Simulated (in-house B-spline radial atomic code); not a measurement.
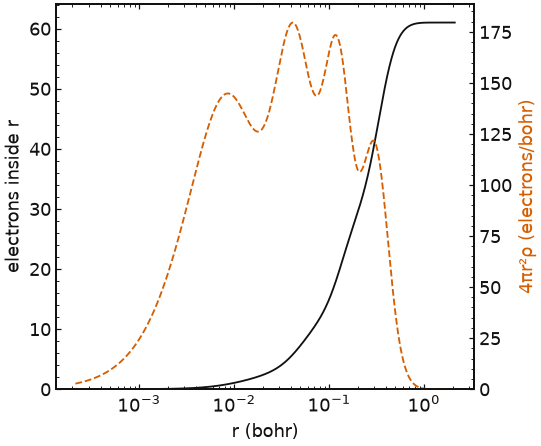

The Np³²⁺ ion in the configuration [Kr] 4d10 4f14 5s1. Computed with an in-house B-spline radial code: Dirac-Hartree-Fock, average of configuration, Fermi nucleus, basis-set limit.

The plot shows the number of electrons inside radius r (solid) and the radial density 4πr²ρ (dashed).

**Describe it and give its main numbers.**

The count levels off at 61 electrons. Half of them lie within 0.210 bohr, 90 % within 0.452 bohr and 99 % within 0.691 bohr. The radial density has minima at 0.018, 0.074 and 0.21 bohr, where the count stands at 2.1, 10.9 and 30.4; these part the shells that the density resolves.

Time and hardware: a run of the calculation behind this needed 0.98 s of wall time on one thread (processor not recorded).
